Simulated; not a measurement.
# Dielectric response of SrGeO3 (001), SrO faces films, part 4 of 4

How well do thin perovskite SrGeO3 (001), SrO faces films screen a perpendicular field?

Plane-wave DFT, PBE, built-in PAW (the session's first sound run).

So far. Step 18 (Relaxing in the field, 27 atoms, units 5, field -0.03 …): The dipole is -0.0515 e·Å, and the gap on the mesh 0.482 eV. Step 19 (Response with the atoms relaxed, 27 atoms, units 5): The induced dipole is that of a conductor 21.53 Å thick.

**22. The bulk crystal**

This step: plane-wave DFT, PBE, built-in PAW.

System of this step: perovskite SrGeO3. The structure is cubic, space group Pm-3m (No. 221). Conventional cell: a = 3.800 Å, b = 3.800 Å, c = 3.800 Å, α = 90.00°, β = 90.00°, γ = 90.00°. Nearest to Sr lie 12 O at 2.69 Å. Nearest to Ge lie 6 O at 1.90 Å. Nearest to O lie 2 Ge at 1.90 Å and 4 Sr at 2.69 Å. Farther neighbours and most contacts between anions are not listed.

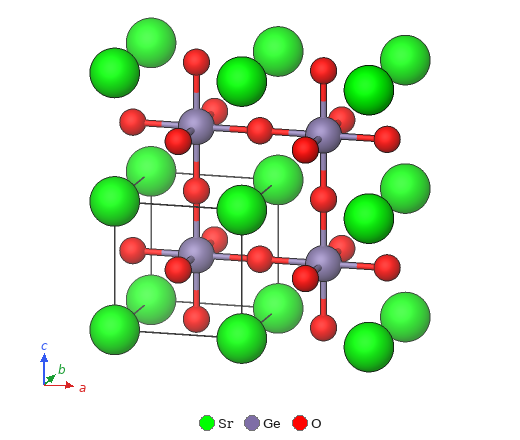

The cell of this step (strontium green, germanium purple, oxygen red). 2×1×2 cells are drawn. Some periodic images of atoms are drawn too.

Band edges are better read in the bulk than in a thin slab, where confinement and surface states shift them. The bulk run gives them against its mean potential.

Input file input.yaml:

```yaml
crystal:
  lattice:
    - [3.8, 0.0, 0.0]
    - [0.0, 3.8, 0.0]
    - [0.0, 0.0, 3.8]
  atoms:
    - { symbol: Sr, position: [0.0, 0.0, 0.0] }
    - { symbol: Ge, position: [0.5, 0.5, 0.5] }
    - { symbol: O, position: [0.5, 0.5, 0.0] }
    - { symbol: O, position: [0.0, 0.5, 0.5] }
    - { symbol: O, position: [0.5, 0.0, 0.5] }
kpoints:
  mp_grid: { grid: [8, 8, 8] }
  band_path: { path: [VBM, CBM], npoints: 1 }
hamiltonian:
  xc: pbe
scf:
  occupations: { method: fixed }
  convergence: { dr2_threshold: 1.0e-09 }
output:
  eigenvalues: true
checkpoint:
  write: bulk.run
  compress: false
  write_wavefunctions: false
```

The run is started by

```sh
> dft run input.yaml --threads 4 --pin off --max-ram 12288MiB --backend cpu --events-out ev --progress --plain --runs-dir out
```

Numbers of over 12 decimals in the logs are rounded to 6 here.

Log:

```text
[...]
Crystal: 5 atoms, lattice volume = 54.872 Å³
Basis set: ecut = 420 eV, 1045 PW (Γ)
Bands: 26, of which v1, the nominal top of the filled ones, is band 21 counted from 1 (20 counted from 0)
Symmetry: 48 space group operations
[...]
k-points: 35 of 512
[...]
SCF iter   1: F=—  HF=-9544.844494 eV  |F-HF|=—  |Δ(HF+E_count)|=         —  Δρ=1.79e-3  dr2=9.65e-4  ethr=1.77e-3  ⟨swp⟩=5.3  Hψ=3955  notcnv=0  defer=69
[...]
SCF iter   9: F=-9544.846440 eV  HF=-9544.846440 eV  |F-HF|=4.00e-11  |Δ(HF+E_count)|=  2.73e-10  Δρ=2.46e-7  dr2=4.71e-11  ethr=2.38e-12  ⟨swp⟩=10.5  Hψ=3454  notcnv=0
SCF 1 converged in 9 iterations: F = -9544.846440 eV  dr2 = 4.71e-11
[...]
SCF converged after 9 iterations
Free energy (F): -9544.846440 eV
[...]
Internal energy: -9544.846440 eV  (E = F + TS)
E sigma→0 (E₀):  -9544.846440 eV
Fermi energy:    10.878744 eV
[...]
--- Band table (eV; the first three rows and the last of 35) ---
  k-point 0: bands = [... 17 lower, 9.5706, 10.1146, 10.1146, 10.1146, 11.2100, 16.5367, 16.5367, 18.2741, ... 1 higher]
  k-point 1: bands = [... 17 lower, 9.4823, 9.5725, 10.0395, 10.0395, 11.9835, 16.8151, 16.8430, 18.6370, ... 1 higher]
  k-point 2: bands = [... 17 lower, 9.3056, 9.3056, 9.8439, 9.8439, 13.4109, 17.5612, 17.5766, 18.9658, ... 1 higher]
  k-point 34: bands = [... 17 lower, 9.2661, 10.8787, 10.8787, 10.8787, 17.0341, 17.0341, 17.0341, 20.8545, ... 1 higher]
```

Run time: 2 s. Hardware: 4 threads of Arm Neoverse V1, shared host; peak memory 0.35 GiB.

This step gave:

```
gap on the k-mesh                  : 0.3312 eV
gap along the path                 : 0.3312 eV
smallest direct gap along the path : 1.095 eV
gap, the smaller of path and mesh  : 0.3312 eV
```

The gap is 0.33 eV.

**23. Band edges against the vacuum**

This step: plane-wave DFT, PBE, built-in PAW; band edges against the vacuum, bulk levels by PBE.

System of this step: SrGeO3 (001), SrO faces, 5 units. The cell holds 27 atoms: 6 Sr, 16 O and 5 Ge. Its edges and angles: a = 3.800 Å, b = 3.800 Å, c = 37.000 Å, α = 90.0°, β = 90.0°, γ = 90.0°. It derives from SrGeO3 (perovskite SrGeO3). Vacuum lies along c.

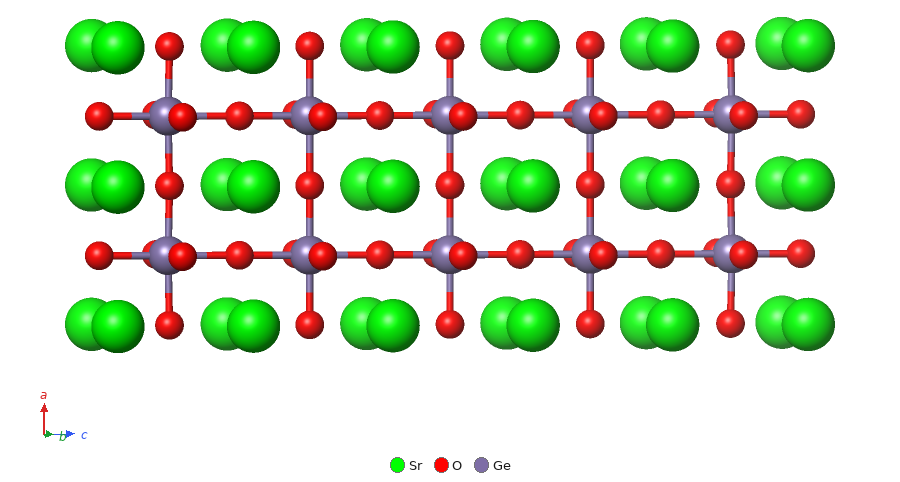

The cell of this step (strontium green, oxygen red, germanium purple). 2×1×1 cells are drawn. Some periodic images of atoms are drawn too.

The averaged potential in the middle of the thickest slab ties the bulk's levels to the vacuum level.

Input file align.yaml:

```yaml
surface:
  bulk: { run: bulk.run }
  slab: { run: rel5.run, axis: 3 }
  face: plus
  period: 3.8
```

The run is started by

```sh
> dft align-bands align.yaml -- --threads 4 --pin off
```

Log:

```text
plus face
ionisation energy 3.078 eV
electron affinity 2.746 eV
  bulk: levels by pbe on the potential of pbe; from 16.60 to 20.40 Å its average varies by 0.3931 eV and climbs by -0.0000; the bulk's density to 2.48 % (its layers are strained against the bulk's: take a thicker slab or side, or run the bulk at their strain); the bulk's run parts from the cell's at basis.xc_grid, basis.xc_grid of the levels' run
  vacuum: slopes by 0.0000 eV/Å; line-up 9.9382 eV
  of the slab's run: about 18.500 Å the layers repeat after 3.8943 Å and not after the period of 3.8000 Å: give that distance, and run the bulk at this side's strain, or take a thicker slab or side; the potential's macroscopic average varies by 0.3931 eV from 16.600 to 20.400 Å, more than 0.03 eV: the crystal is too thin there to have an interior, or the window reaches out of it, or the period is not the layers'
```

It took 4.9 s on 4 threads.

Numbers from this step:

```
ionisation energy : 3.078 eV
electron affinity : 2.746 eV
```

Check by hand: ionisation energy less affinity, 3.08 − (2.75) = 0.33 eV, is the bulk gap at this level.

The program warns that the averaged potential varies by 0.39 eV in the slab's middle, which these edges carry as an error.

**24. A changed input: efield.ramp_width = 0.04**

This step: plane-wave DFT, PBE, built-in PAW.

System of this step: SrGeO3 (001), SrO faces, 2 units. The cell holds 12 atoms: 3 Sr, 7 O and 2 Ge. Its edges and angles: a = 3.800 Å, b = 3.800 Å, c = 25.600 Å, α = 90.0°, β = 90.0°, γ = 90.0°. It derives from SrGeO3 (perovskite SrGeO3). Vacuum lies along c.

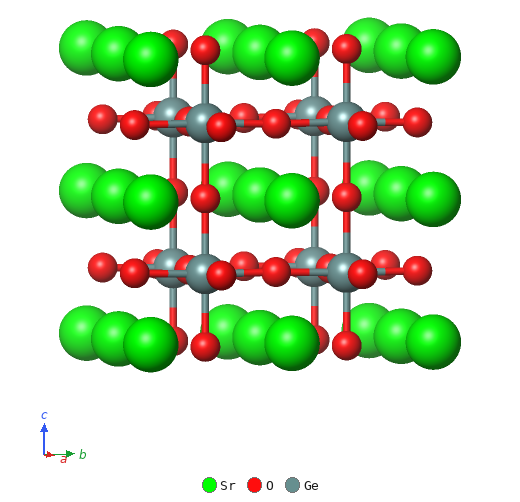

The cell of this step (strontium green, oxygen red, germanium teal). 2×2×1 cells are drawn. Some periodic images of atoms are drawn too.

A run with a changed input: it repeats the earlier run at 0.1 V/Å, 2 units with efield.ramp_width from 0.06 to 0.04.

Input file input.yaml:

```yaml
crystal:
  lattice:
    - [3.8, 0.0, 0.0]
    - [0.0, 3.8, 0.0]
    - [0.0, 0.0, 25.6]
  atoms:
    - { symbol: Sr, position: [0.0, 0.0, 0.3537791692] }
    - { symbol: O, position: [0.5, 0.5, 0.3479599195] }
    - { symbol: Ge, position: [0.5, 0.5, 0.4226718851] }
    - { symbol: O, position: [0.0, 0.5, 0.4240000522] }
    - { symbol: O, position: [0.5, 0.0, 0.4240000522] }
    - { symbol: Sr, position: [0.0, 0.0, 0.4999999998] }
    - { symbol: O, position: [0.5, 0.5, 0.5] }
    - { symbol: Ge, position: [0.5, 0.5, 0.5773281151] }
    - { symbol: O, position: [0.0, 0.5, 0.5759999476] }
    - { symbol: O, position: [0.5, 0.0, 0.5759999476] }
    - { symbol: Sr, position: [0.0, 0.0, 0.6462208305] }
    - { symbol: O, position: [0.5, 0.5, 0.6520400811] }
kpoints:
  mp_grid: { grid: [10, 10, 1] }
hamiltonian:
  xc: pbe
scf:
  occupations: { method: fermi_dirac, width: 0.03 }
  convergence: { dr2_threshold: 1.0e-10 }
efield:
  axis: 3
  dipole_correction: true
  ramp_position: 0.97
  ramp_width: 0.04
  amplitude: 0.1
output:
  write_potential: true
  write_density: true
  volumetric_format: npy
```

The run is started by

```sh
> dft run input.yaml --threads 4 --pin off --max-ram 12288MiB --backend cpu --events-out ev --progress --plain --runs-dir out
```

Log:

```text
[...]
Crystal: 12 atoms, lattice volume = 369.664 Å³
Basis set: ecut = 420 eV, 7229 PW (Γ)
Bands: 62, of which v1, the nominal top of the filled ones, is band 50 counted from 1 (49 counted from 0)
Symmetry: 8 space group operations
k-points: 21 of 100
[...]
SCF iter   1: F=—  HF=-23216.120876 eV  |F-HF|=—  |Δ(HF+E_count)|=         —  Δρ=9.86e-2  dr2=3.93e1  ethr=3.10e-3  p=0.089 e·Å  D=4.37e-2 V/Å  ΔV_dip=-1.12 eV  dr2_dipole=1.74e-3  V_vac-E_F(+/−)=11.03/9.76 eV  ⟨swp⟩=11.6  Hψ=7627  notcnv=0  defer=14
[...]
SCF iter  15: F=-23204.019312 eV  HF=-23204.019312 eV  |F-HF|=3.64e-12  |Δ(HF+E_count)|=    0.00e0  Δρ=9.93e-8  dr2=2.35e-11  ethr=1.00e-12  p=0.067 e·Å  D=3.29e-2 V/Å  ΔV_dip=-0.84 eV  dr2_dipole=1.08e-12  V_vac-E_F(+/−)=3.46/1.91 eV  ⟨swp⟩=22.2  Hψ=8521  notcnv=0
SCF 1 converged in 15 iterations: F = -23204.019312 eV  dr2 = 2.35e-11
[...]
SCF converged after 15 iterations
Free energy (F): -23204.019312 eV
[...]
Internal energy: -23204.019312 eV  (E = F + TS)
E sigma→0 (E₀):  -23204.019312 eV
Fermi energy:    2.620168 eV
Dipole field:    D = 0.032875 V/Å  (p = 0.067159 e·Å, saw-weighted, corrected)
Work function:   not extracted (applied field tilts the vacuum); planar V_es + V_field profile in the machine report
[...]
--- Band table (eV; the first three rows and the last of 21) ---
  k-point 0: bands = [... 46 lower, 1.2581, 1.2581, 1.4282, 1.4282, 3.3879, 4.2779, 4.7934, 5.2878, ... 8 higher]
  k-point 1: bands = [... 46 lower, 1.1955, 1.2032, 1.3715, 1.4011, 3.6631, 4.3892, 4.8922, 5.3845, ... 8 higher]
  k-point 2: bands = [... 46 lower, 1.0337, 1.2260, 1.3679, 1.4603, 4.3281, 4.7331, 5.1870, 5.6767, ... 8 higher]
  k-point 20: bands = [... 46 lower, 1.6540, 1.7183, 1.7183, 1.7421, 7.3700, 7.3700, 7.7081, 7.7081, ... 8 higher]
```

The job ended after 27 s (4 threads; peak memory 1 GiB; 1.8 min of CPU time).

This step gave:

```
gap on the k-mesh       : 1.636 eV
dipole along the normal : 0.06716 e·Å
```

```csv
quantity,this run,earlier run,difference
dipole along the normal (e·Å),0.06716,0.06715,9.5e-6
gap on the k-mesh (eV),1.636,1.636,-2.5e-5
```

Nothing in the table moves by 0.01 in its unit (for the dipole 0.5 % and 5e-5 e·Å).

**25. Varying the input**

This step: plane-wave DFT, PBE, built-in PAW, but for the change named below.

Another changed input: it repeats the earlier run at 0.1 V/Å, 2 units with scf.mixing.preconditioner to resta and hamiltonian.dispersion to d3bj.

input.yaml, as its differences from that of step 24:

```diff
@@ -22,2 +22,3 @@
   xc: pbe
+  dispersion: d3bj
 scf:
@@ -25,2 +26,3 @@
   convergence: { dr2_threshold: 1.0e-10 }
+  mixing: { preconditioner: resta }
 efield:
@@ -29,3 +31,3 @@
   ramp_position: 0.97
-  ramp_width: 0.04
+  ramp_width: 0.06
   amplitude: 0.1
```

Log:

```text
[...]
Crystal: 12 atoms, lattice volume = 369.664 Å³
Basis set: ecut = 420 eV, 7229 PW (Γ)
Bands: 62, of which v1, the nominal top of the filled ones, is band 50 counted from 1 (49 counted from 0)
Symmetry: 8 space group operations
k-points: 21 of 100
[...]
SCF iter   1: F=—  HF=-23218.471790 eV  |F-HF|=—  |Δ(HF+E_count)|=         —  Δρ=9.86e-2  dr2=3.93e1  ethr=3.10e-3  p=0.089 e·Å  D=4.36e-2 V/Å  ΔV_dip=-1.12 eV  dr2_dipole=1.74e-3  V_vac-E_F(+/−)=11.03/9.81 eV  ⟨swp⟩=11.6  Hψ=7625  notcnv=0  defer=15
[...]
SCF iter  14: F=-23206.370105 eV  HF=-23206.370105 eV  |F-HF|=7.28e-11  |Δ(HF+E_count)|=  9.09e-10  Δρ=1.71e-7  dr2=7.65e-11  ethr=1.00e-12  p=0.067 e·Å  D=3.29e-2 V/Å  ΔV_dip=-0.84 eV  dr2_dipole=2.11e-14  V_vac-E_F(+/−)=3.46/1.97 eV  ⟨swp⟩=22.2  Hψ=9268  notcnv=0
SCF 1 converged in 14 iterations: F = -23206.370105 eV  dr2 = 7.65e-11
[...]
SCF converged after 14 iterations
Stability not checked: this state was not tested for a lower state beside it, because the mixer in use, unlike msr1, does not test its closes by its own steps (another_mixer; see scf.mixing.algorithm and scf.lower_state_search)
Free energy (F): -23206.370105 eV
[...]
Internal energy: -23206.370105 eV  (E = F + TS)
E sigma→0 (E₀):  -23206.370105 eV
Fermi energy:    2.602995 eV
Dipole field:    D = 0.032871 V/Å  (p = 0.067151 e·Å, saw-weighted, corrected)
Work function:   not extracted (applied field tilts the vacuum); planar V_es + V_field profile in the machine report
[...]
--- Band table (eV; the first three rows and the last of 21) ---
  k-point 0: bands = [... 46 lower, 1.2410, 1.2410, 1.4111, 1.4111, 3.3707, 4.2619, 4.7822, 5.3208, ... 8 higher]
  k-point 1: bands = [... 46 lower, 1.1783, 1.1860, 1.3543, 1.3839, 3.6460, 4.3732, 4.8804, 5.4185, ... 8 higher]
  k-point 2: bands = [... 46 lower, 1.0165, 1.2088, 1.3507, 1.4431, 4.3112, 4.7169, 5.1737, 5.7127, ... 8 higher]
  k-point 20: bands = [... 46 lower, 1.6368, 1.7011, 1.7011, 1.7249, 7.3528, 7.3528, 7.6910, 7.6910, ... 8 higher]
```

Run time: 27 s. Hardware: 4 threads; peak memory 1 GiB; 1.7 min of CPU time.

This step gave:

| Item | Value |
| --- | --- |
| dipole along the normal | 0.06715 e·Å |

```csv
quantity,this run,earlier run,difference
dipole along the normal (e·Å),0.06715,0.06715,1.9e-6
gap on the k-mesh (eV),1.636,1.636,-1.6e-6
```

Nothing in the table moves by 0.01 in its unit (for the dipole 0.5 % and 5e-5 e·Å). The run took 14 SCF cycles against 15.

**26. Summary of results**

| Property | Result |
| --- | --- |
| electronic ε from the thickness series | 5.20 |
| static ε from the thickness series | 33.0 |
| local electronic ε, middle of 5 units | 5.19 |
| ionisation energy, levels by PBE | 3.08 eV |
| electron affinity, levels by PBE | 2.75 eV |

In words: The films give an electronic ε of 5.20 and a static ε of 33.0. The slope of the series and the field inside the thickest film give 5.20 and 5.19, in agreement. Ions raise ε from 5.20 to 33.0. A static value this large rests on a slope near 1, so small errors in the relaxed forces change it much, and it depends strongly on the in-plane lattice constant. The static value rests on two thicknesses alone. The alignment warns that the averaged potential still varies by 0.39 eV in the slab's middle, which the band edges carry as an error. The in-plane lattice constants are held at typed bulk values. Semilocal functionals tend to overestimate the electronic ε a little.

[Logs are printed without paths, hosts, clocks, repeated set-up lines and the standing remarks that a program may print on its own settings, such as how far it seeks lower states.]

[Hosts, paths, dates, database ids (printed as entryN), source tags and the programs' standing remarks are cut or masked in the printed files.]

[Maps of the electrostatic potential energy from the program leave out the sawtooth potential of an applied field or a dipole correction, so their vacuum need not be flat; planar profiles and work functions include it.]
